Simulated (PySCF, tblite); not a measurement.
**C₄H₉BrSSi₂: geometry, infrared bands and NMR shifts**

Wanted: the infrared bands and NMR shifts of C₄H₉BrSSi₂ (`C=C[SiH2]S[Si@H](Br)C=C`), by calculation.

Computed with tblite 0.8.0 and PySCF 2.14.0, with density-fitted response routines of our own, on a single molecule in the gas phase. Atoms count from 0, in the outputs and in this text.

**1. Starting geometry**

17 atoms, charge 0, multiplicity 1; geometry from: force field or distance geometry start.

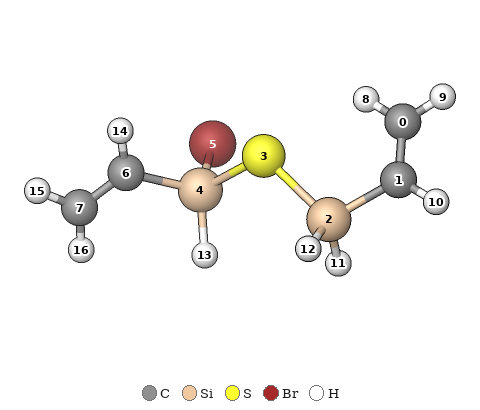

As it starts; carbon grey, silicon light orange, sulfur yellow, bromine red, hydrogen white, atoms numbered; sticks join atoms by distance.

**2. Geometry optimisation with GFN2-xTB**

Job settings and geometry (Å):

```
{"job": {"kind": "relax", "xc": "GFN2-xTB", "basis": "xTB"}, "charge": 0, "multiplicity": 1}
C      3.613900     0.200100     0.731500
C      3.349700    -0.150200    -0.549600
Si     1.610900    -0.199200    -1.128400
S      0.345900     0.054300     0.575800
Si    -1.461500     1.090400     0.147100
Br    -1.421800     3.078500     1.211200
C     -2.857000     0.096500     0.806600
C     -4.045600     0.035400     0.231600
H      2.820200     0.458400     1.402100
H      4.616700     0.236400     1.116400
H      4.167700    -0.418800    -1.215300
H      1.401900     0.901300    -2.086900
H      1.303100    -1.481000    -1.750700
H     -1.673700     1.261900    -1.305600
H     -2.686500    -0.458800     1.730800
H     -4.791100    -0.607000     0.757300
H     -4.299700     0.563400    -0.683900
```

Command:

```
OMP_NUM_THREADS=1 python probes_run.py task.json out
```

One launch serves the whole session: the jobs run in the order shown.

The log of the run:

```text
step      E/eV     max force
  0    -651.55423    2.243
  1    -651.64339    1.865
  2    -651.68489    0.562
  3    -651.70669    0.450
  4    -651.73461    0.365
  5    -651.74741    0.340
  6    -651.75850    0.392
  7    -651.76636    0.273
  8    -651.77415    0.216
  9    -651.77962    0.194
 10    -651.78316    0.145
 11    -651.78572    0.139
 12    -651.78761    0.143
 13    -651.78922    0.139
 14    -651.79074    0.113
 15    -651.79216    0.112
 16    -651.79353    0.133
 17    -651.79495    0.111
 18    -651.79625    0.090
 19    -651.79733    0.093
 20    -651.79837    0.085
 21    -651.79963    0.112
 22    -651.80122    0.124
 23    -651.80282    0.111
 24    -651.80386    0.062
 25    -651.80447    0.058
 26    -651.80509    0.077
 27    -651.80593    0.080
 28    -651.80684    0.081
 29    -651.80754    0.059
 30    -651.80804    0.052
 31    -651.80849    0.053
 32    -651.80892    0.046
 33    -651.80925    0.039
 34    -651.80950    0.033
 35    -651.80976    0.050
 36    -651.81012    0.062
 37    -651.81059    0.067
 38    -651.81117    0.070
 39    -651.81180    0.062
 40    -651.81251    0.068
 41    -651.81325    0.071
 42    -651.81384    0.056
 43    -651.81422    0.042
 44    -651.81450    0.046
 45    -651.81485    0.053
 46    -651.81529    0.053
 47    -651.81574    0.054
 48    -651.81613    0.051
 49    -651.81648    0.043
 50    -651.81687    0.060
 51    -651.81728    0.059
 52    -651.81757    0.045
 53    -651.81776    0.033
 54    -651.81794    0.032
 55    -651.81817    0.043
 56    -651.81844    0.042
 57    -651.81867    0.029
 58    -651.81882    0.026
 59    -651.81896    0.032
 60    -651.81914    0.035
 61    -651.81935    0.039
 62    -651.81954    0.035
 63    -651.81970    0.038
 64    -651.81989    0.034
 65    -651.82016    0.047
 66    -651.82044    0.053
 67    -651.82065    0.032
 68    -651.82078    0.026
 69    -651.82090    0.027
 70    -651.82110    0.051
 71    -651.82138    0.066
 72    -651.82168    0.053
 73    -651.82189    0.034
 74    -651.82204    0.029
 75    -651.82221    0.041
 76    -651.82254    0.070
 77    -651.82323    0.099
 78    -651.82452    0.108
 79    -651.82576    0.106
 80    -651.82673    0.131
 81    -651.82795    0.070
 82    -651.82894    0.064
 83    -651.82970    0.083
 84    -651.83108    0.097
 85    -651.83298    0.123
 86    -651.83523    0.099
 87    -651.83675    0.147
 88    -651.83894    0.080
 89    -651.83994    0.073
 90    -651.84138    0.072
 91    -651.84247    0.088
 92    -651.84379    0.069
 93    -651.84514    0.092
 94    -651.84676    0.091
 95    -651.84887    0.142
 96    -651.85076    0.102
 97    -651.85231    0.177
 98    -651.85477    0.096
 99    -651.85651    0.089
100    -651.85792    0.070
101    -651.85885    0.074
102    -651.86009    0.072
103    -651.86137    0.080
104    -651.86239    0.121
105    -651.86307    0.115
106    -651.86390    0.151
107    -651.86476    0.077
108    -651.86532    0.042
109    -651.86578    0.062
110    -651.86635    0.050
111    -651.86711    0.055
112    -651.86779    0.049
113    -651.86832    0.058
114    -651.86876    0.056
115    -651.86923    0.055
116    -651.86971    0.042
117    -651.87014    0.044
118    -651.87054    0.040
119    -651.87082    0.033
120    -651.87103    0.034
121    -651.87119    0.036
122    -651.87136    0.035
123    -651.87154    0.032
124    -651.87174    0.028
125    -651.87192    0.029
126    -651.87207    0.029
127    -651.87221    0.032
128    -651.87236    0.032
129    -651.87255    0.038
130    -651.87282    0.041
131    -651.87311    0.035
132    -651.87339    0.041
133    -651.87363    0.036
134    -651.87386    0.031
135    -651.87412    0.035
136    -651.87439    0.042
137    -651.87463    0.039
138    -651.87485    0.035
139    -651.87512    0.043
140    -651.87551    0.064
141    -651.87605    0.081
142    -651.87679    0.089
143    -651.87772    0.082
144    -651.87867    0.098
145    -651.87973    0.091
146    -651.88070    0.089
147    -651.88188    0.068
148    -651.88278    0.094
149    -651.88394    0.081
150    -651.88556    0.076
151    -651.88623    0.119
152    -651.88749    0.169
153    -651.88918    0.087
154    -651.89003    0.069
155    -651.89082    0.068
156    -651.89142    0.063
157    -651.89182    0.068
158    -651.89214    0.054
159    -651.89242    0.034
160    -651.89262    0.027
161    -651.89275    0.025
162    -651.89285    0.023
163    -651.89292    0.021
164    -651.89300    0.020
165    -651.89310    0.023
166    -651.89323    0.025
167    -651.89337    0.031
168    -651.89352    0.030
169    -651.89367    0.029
170    -651.89384    0.034
171    -651.89402    0.036
172    -651.89418    0.034
173    -651.89432    0.030
174    -651.89446    0.031
175    -651.89464    0.029
176    -651.89483    0.029
177    -651.89496    0.035
178    -651.89513    0.025
179    -651.89523    0.020
180    -651.89538    0.015
181    -651.89543    0.015
182    -651.89554    0.015
183    -651.89560    0.017
184    -651.89566    0.019
185    -651.89574    0.033
186    -651.89584    0.027
187    -651.89600    0.034
188    -651.89631    0.035
189    -651.89650    0.037
190    -651.89683    0.038
191    -651.89707    0.029
192    -651.89723    0.020
193    -651.89730    0.015
194    -651.89735    0.013
195    -651.89738    0.016
196    -651.89741    0.017
197    -651.89742    0.011
198    -651.89744    0.008
```

Step by step: (not every step is listed)

```
step  energy from step 0 (eV)  largest force (eV/Å)
   0                   0.0000                2.2430
   1                  -0.0892                1.8650
   2                  -0.1307                0.5616
   3                  -0.1525                0.4499
   4                  -0.1804                0.3647
   5                  -0.1932                0.3401
   6                  -0.2043                0.3923
   7                  -0.2121                0.2728
   8                  -0.2199                0.2160
  26                  -0.2509                0.0772
  44                  -0.2603                0.0464
  62                  -0.2653                0.0345
  80                  -0.2725                0.1313
  98                  -0.3005                0.0964
 116                  -0.3155                0.0420
 134                  -0.3196                0.0306
 152                  -0.3333                0.1689
 170                  -0.3396                0.0336
 188                  -0.3421                0.0345
 193                  -0.3431                0.0147
 194                  -0.3431                0.0130
 195                  -0.3432                0.0156
 196                  -0.3432                0.0165
 197                  -0.3432                0.0112
 198                  -0.3432                0.0081
```

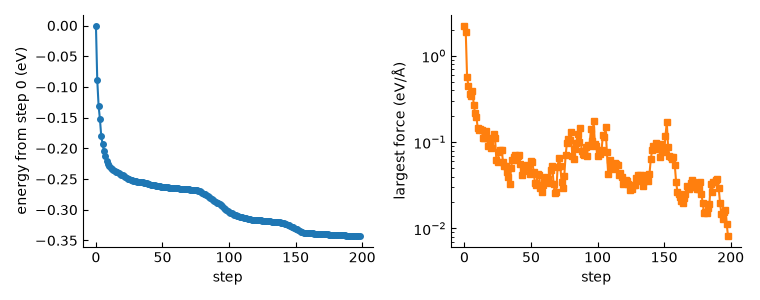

Energy and largest force along the relaxation.

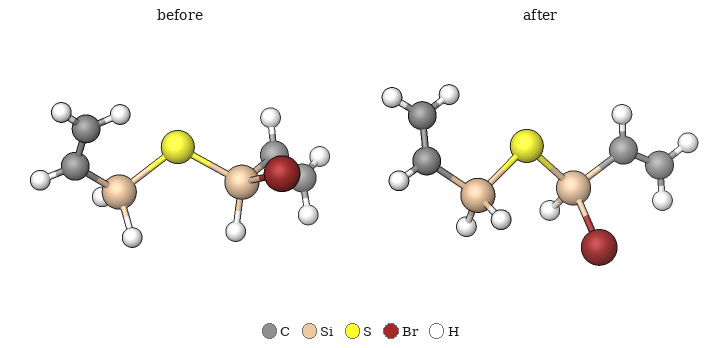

The geometry before (left) and after (right).

Distances of close pairs at the start and the end, largest changes first:

```
   bond  before (Å)  after (Å)  change (Å)
 C1–Si2       1.833      1.872      +0.039
 C7–H15       1.116      1.078      -0.037
 Si4–C6       1.836      1.871      +0.035
  C0–C1       1.354      1.324      -0.030
 Si2–S3       2.137      2.163      +0.026
Si4–H13       1.478      1.454      -0.024
Si4–Br5       2.255      2.233      -0.023
Si2–H11       1.474      1.458      -0.017
```

The end geometry stands in the next job.

**3. Harmonic vibrations with GFN2-xTB**

Job settings and geometry (Å):

```
{"job": {"kind": "ir", "xc": "GFN2-xTB", "basis": "xTB"}, "charge": 0, "multiplicity": 1}
C      3.662809    -0.446339     0.826251
C      3.431121     0.179044    -0.317528
Si     1.752201     0.734996    -0.931153
S      0.336486     0.181767     0.608194
Si    -1.549461     0.312791    -0.388847
Br    -1.781769     2.269322    -1.438652
C     -2.865824     0.161275     0.931841
C     -4.162209     0.222864     0.673832
H      2.862739    -0.685238     1.508681
H      4.653509    -0.744312     1.134024
H      4.264155     0.401780    -0.972330
H      1.649551     2.179380    -1.099163
H      1.343190     0.024767    -2.142799
H     -1.626348    -0.652601    -1.474014
H     -2.529685     0.014821     1.949840
H     -4.908402     0.133904     1.447350
H     -4.539061     0.373272    -0.325436
```

The log of the run:

```text
mode    cm-1     km/mol
  1     -23.7      0.30
  2      19.4      0.90
  3      33.9      3.77
  4      56.9      0.91
  5      77.5      0.73
  6      96.1      4.27
  7     112.5      0.56
  8     147.0      5.19
  9     171.0     16.03
 10     306.0      0.65
 11     352.1      2.83
 12     372.3      4.57
 13     388.1     10.29
 14     481.6    123.28
 15     494.5     33.16
 16     531.0     71.95
 17     549.2    107.73
 18     601.2     23.90
 19     632.1    293.61
 20     676.6    251.42
 21     683.9    128.77
 22     746.9     86.23
 23     758.9    319.98
 24     773.0    288.06
 25     924.2      8.98
 26     924.9     11.26
 27    1008.0     12.48
 28    1010.7     11.85
 29    1020.4     15.71
 30    1025.8     13.03
 31    1258.9      3.11
 32    1273.5      5.10
 33    1414.7     18.89
 34    1418.7      8.56
 35    1666.1     25.61
 36    1667.2     10.43
 37    2260.5    195.28
 38    2313.5    159.48
 39    2318.5    244.95
 40    3037.8     35.82
 41    3050.7     16.02
 42    3078.7     34.08
 43    3086.6     20.45
 44    3106.9     55.63
 45    3107.6     34.85
```

The strongest bands and the atoms that carry them (share of the mass-weighted mode):

```
cm⁻¹  km/mol                                  atoms
 632   293.6                               H13 82 %
 677   251.4           H13 45 %, H12 21 %, H11 19 %
 684   128.8           H13 46 %, H12 17 %, H11 15 %
 759   320.0  Si2 26 %, C1 21 %, H12 18 %, H11 16 %
 773   288.1           H12 40 %, H11 39 %, Si2 12 %
2260   195.3                               H12 93 %
2314   159.5                               H11 95 %
2318   244.9                               H13 96 %
```

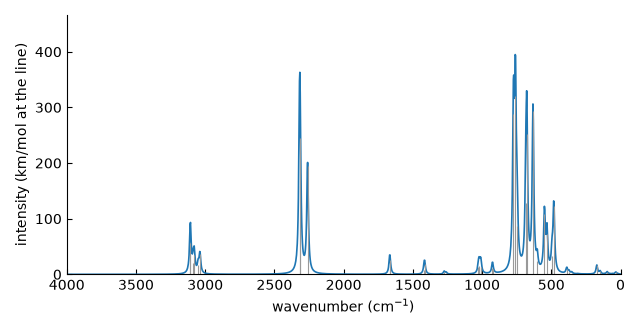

The infrared spectrum from these modes, unscaled. Lines are broadened to a width of 14 cm⁻¹ (Lorentzian).

**4. Shielding tensors: PBE0/pcSseg-1**

Same as in step 3 but for these lines:

```diff
@@ -1,2 +1,2 @@
-{"job": {"kind": "ir", "xc": "GFN2-xTB", "basis": "xTB"}, "charge": 0, "multiplicity": 1}
+{"job": {"kind": "nmr", "xc": "PBE0", "basis": "pcSseg-1"}, "charge": 0, "multiplicity": 1}
 C      3.662809    -0.446339     0.826251
```

Level: GIAO PBE0/pcSseg-1 NMR shielding, non-relativistic, gas phase.

The log of the run:

```text
coarse grid: 69440 points
cycle   1  E = -3707.9602314673  dE = -5.068e-01  |g| = 8.047e-01  |ddm| = 3.937e+00
cycle   2  E = -3707.9508974047  dE =  9.334e-03  |g| = 5.856e-01  |ddm| = 1.008e+00
cycle   3  E = -3708.0176513656  dE = -6.675e-02  |g| = 1.560e-01  |ddm| = 7.552e-01
cycle   4  E = -3708.0245078336  dE = -6.856e-03  |g| = 2.675e-02  |ddm| = 2.168e-01
cycle   5  E = -3708.0246424908  dE = -1.347e-04  |g| = 8.492e-03  |ddm| = 3.844e-02
cycle   6  E = -3708.0246612232  dE = -1.873e-05  |g| = 2.449e-03  |ddm| = 1.016e-02
cycle   7  E = -3708.0246625226  dE = -1.299e-06  |g| = 1.020e-03  |ddm| = 2.564e-03
final grid: 141856 points
cycle   8  E = -3708.0246354211  dE =  3.513e-07  |g| = 1.598e-03  |ddm| = 2.834e-03
cycle   9  E = -3708.0246342595  dE =  1.162e-06  |g| = 2.636e-03  |ddm| = 3.518e-03
cycle  10  E = -3708.0246360984  dE = -1.839e-06  |g| = 2.088e-04  |ddm| = 2.113e-03
cycle  11  E = -3708.0246361102  dE = -1.184e-08  |g| = 1.428e-05  |ddm| = 2.232e-04
cycle  12  E = -3708.0246361103  dE = -3.820e-11  |g| = 4.338e-06  |ddm| = 1.795e-05
converged SCF energy = -3708.0246361103

GIAO shielding tensors (ppm)
atom      isotropic    diamagn.    paramagn.     s11        s22        s33       span
  0 C       39.794     254.763    -214.969    -86.480     35.352    170.512    256.992
  1 C       52.916     262.651    -209.735    -59.370     40.994    177.124    236.493
  2 Si     382.834     882.690    -499.856    339.179    385.464    423.859     84.679
  3 S      752.541    1064.244    -311.703    680.717    724.606    852.301    171.584
  4 Si     340.324     880.446    -540.122    275.145    350.355    395.473    120.328
  5 Br    2507.519    3126.865    -619.345   2321.473   2412.988   2788.097    466.624
  6 C       43.159     263.271    -220.112    -71.783     42.654    158.607    230.390
  7 C       39.315     250.412    -211.097    -88.480     36.253    170.173    258.653
  8 H       25.055      34.170      -9.115     21.653     22.703     30.808      9.155
  9 H       24.973      26.383      -1.409     22.462     24.254     28.203      5.740
 10 H       25.314      27.029      -1.716     24.144     24.593     27.204      3.061
 11 H       26.472      30.544      -4.072     21.326     26.990     31.100      9.775
 12 H       26.574      30.944      -4.370     22.370     25.981     31.370      9.000
 13 H       25.444      30.720      -5.275     21.125     24.030     31.178     10.052
 14 H       25.038      32.494      -7.456     21.632     24.050     29.432      7.799
 15 H       24.928      26.540      -1.612     21.832     24.251     28.700      6.868
 16 H       25.345      29.278      -3.933     20.637     24.325     31.073     10.436
```

Wall time 91 s (1 thread of Arm Neoverse N1, shared host); peak memory 0.96 GiB.

Shifts follow as δ = σ(reference) − σ, with reference shieldings (ppm) from runs at the same level and on the same kind of geometry: ¹H TMS 31.72, ¹³C TMS 186.9, ²⁹Si TMS 349.2, ³³S CS2 504, ⁷⁹Br HBr 2622. The references are single molecules in the gas phase.

```
atoms                               environment  σ (ppm)  δ (ppm)  δ scaled to CDCl3
   C7                      terminal =CH2 carbon     39.3    147.6              142.2
   C0                      terminal =CH2 carbon     39.8    147.1              141.7
   C6                                 alkene CH     43.2    143.8              138.4
   C1                                 alkene CH     52.9    134.0              128.9
  H15        hydrogen on a terminal =CH2 carbon    24.93     6.79               6.51
   H9        hydrogen on a terminal =CH2 carbon    24.97     6.74               6.46
  H14                  hydrogen on an alkene CH    25.04     6.68               6.40
   H8        hydrogen on a terminal =CH2 carbon    25.05     6.66               6.39
  H10                  hydrogen on an alkene CH    25.31     6.40               6.14
  H16        hydrogen on a terminal =CH2 carbon    25.34     6.37               6.11
  H13  hydrogen on a silicon bonded to C, Br, S    25.44     6.27                  –
  H11      hydrogen on a silicon bonded to C, S    26.47     5.25                  –
  H12      hydrogen on a silicon bonded to C, S    26.57     5.14                  –
  Si4             silicon bonded to C, Br, S, H    340.3      8.8                  –
  Si2               silicon bonded to C, S, 2 H    382.8    -33.7                  –
   S3                     sulfur bonded to 2 Si      753     -249                  –
  Br5                      bromine bonded to Si     2508      115                  –
```

The scaled column applies a straight-line fit of computed shieldings to shifts measured in CDCl3, with any fitted terms for Cl, Br or S neighbours (root-mean-square error 0.16 ppm for H, 1.9 ppm for C).

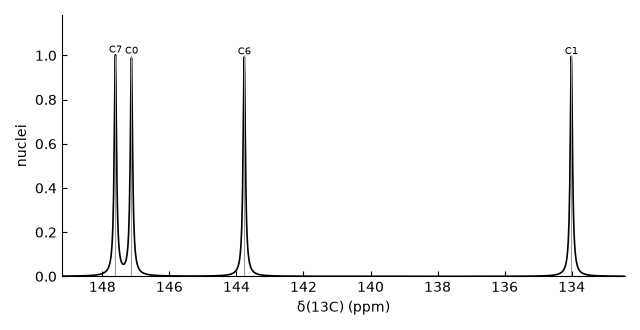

¹³C lines at the computed shifts, without couplings. Lines are broadened to a width of 0.08 ppm (Lorentzian).

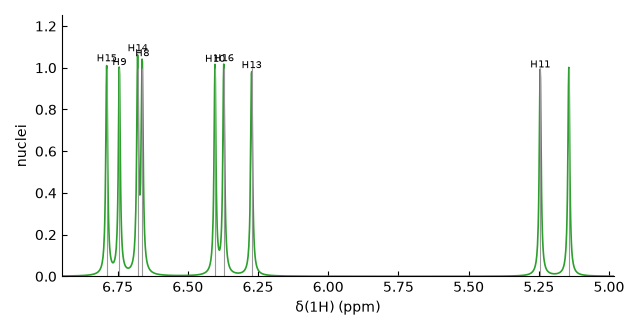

¹H lines at the computed shifts, without couplings. Lines are broadened to a width of 0.01 ppm (Lorentzian).

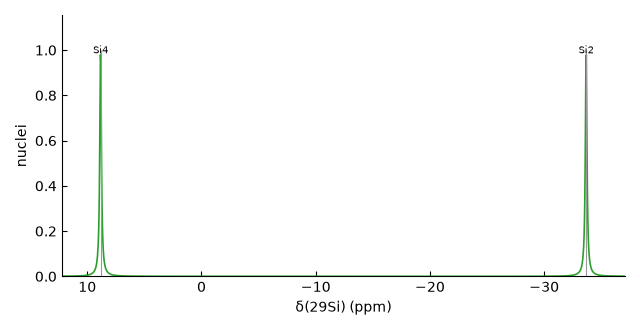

²⁹Si lines at the computed shifts, without couplings. Lines are broadened to a width of 0.17 ppm (Lorentzian).

The run also stored atomic charges by several schemes (e):

```
atoms  Mulliken    IAO  Hirshfeld  ESP fit
   C0     -0.14  -0.26      -0.07    -0.31
   C1     -0.49  -0.43      -0.14    -0.27
  Si2      0.66   0.71       0.32     0.46
   S3     -0.57  -0.44      -0.17    -0.31
  Si4      0.84   0.79       0.31     0.05
  Br5     -0.36  -0.27      -0.11    -0.12
   C6     -0.48  -0.43      -0.14     0.01
   C7     -0.14  -0.25      -0.07    -0.46
```

Mulliken charges:

C0 -0.14; C1 -0.49; Si2 0.66; S3 -0.57; Si4 0.84; Br5 -0.36; C6 -0.48; C7 -0.14; H8 0.14; H9 0.13; H10 0.14; H11 -0.04; H12 -0.06; H13 -0.02; H14 0.15; H15 0.13; H16 0.12

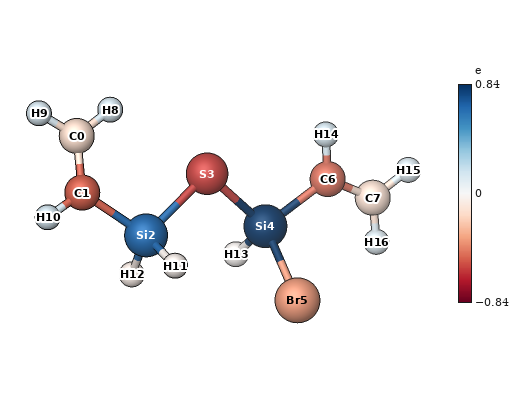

Mulliken charges, as colours on the atoms.

Mayer bond orders: C0–C1 2.00, C1–Si2 0.91, Si2–S3 0.89, S3–Si4 1.00, Si4–Br5 0.91, Si4–C6 0.90, C6–C7 1.99.

**5. Summary of results**

| quantity | value |
| --- | --- |
| strongest single infrared mode (GFN2-xTB) | 759 cm⁻¹, 320 km/mol |
| zero-point energy (GFN2-xTB) | 70.1 kcal/mol |
| ¹³C shifts against TMS (PBE0/pcSseg-1) | 147.6, 147.1, 143.8, 134.0 ppm |
| ¹H shifts against TMS (PBE0/pcSseg-1) | 6.79, 6.74, 6.68, 6.66, 6.40, 6.37, 6.27, 5.25, 5.14 ppm |
| ²⁹Si shifts against TMS (PBE0/pcSseg-1) | 8.8, -33.7 ppm |
| ³³S shifts against CS2 (PBE0/pcSseg-1) | -249 ppm |
| ⁷⁹Br shifts against HBr (PBE0/pcSseg-1) | 115 ppm |

In words: Over 198 steps the energy fell by 0.343 eV; of the close pairs, C1–Si2 changed most, 1.833 to 1.872 Å. The lowest mode is imaginary (24i cm⁻¹), so the xTB geometry is not a minimum. The strongest single mode, at 759 cm⁻¹, is spread over several atoms, Si2, C1, H12, H11 among them. GFN2-xTB is a fitted tight-binding method: band positions and strengths are rough. Its intensities can rank the bands wrongly. At PBE0/pcSseg-1: The widest tensor belongs to Br5: span 467 ppm, with a paramagnetic part of -619 ppm. Spin-orbit coupling is left out, which matters for shieldings and couplings at and beside the heavy atoms.
